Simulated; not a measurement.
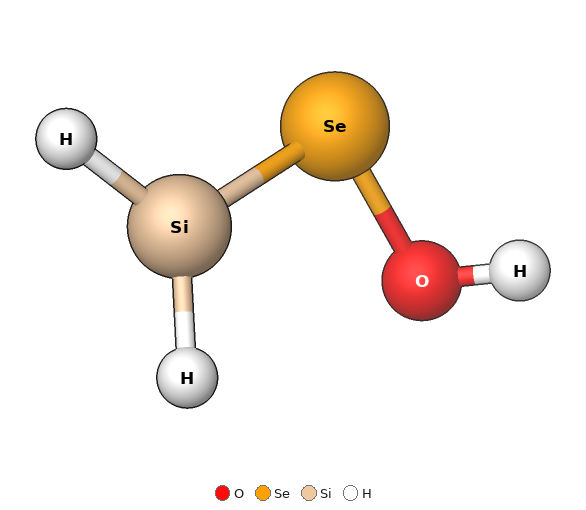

State: charge +1, singlet. Computed geometry: PBE0-D4/def2-TZVP optimisation. No frequency run is at hand to confirm it as a minimum. Method: RKS PBE0-D4/def2-TZVPP.

Predict the main results.

The species is H3OSeSi(+) (`O[Se][SiH2+]`).
- HOMO energy (Kohn–Sham orbital): −13.33 eV
- LUMO energy (Kohn–Sham orbital): −8.59 eV
- HOMO–LUMO gap: 4.74 eV

Run time: the PBE0-D4/def2-TZVPP run behind this (6 atoms in its input) took 2.3 s (wall time) on 2 threads of Arm Neoverse V2. The host was shared with other jobs. The program was a development build.
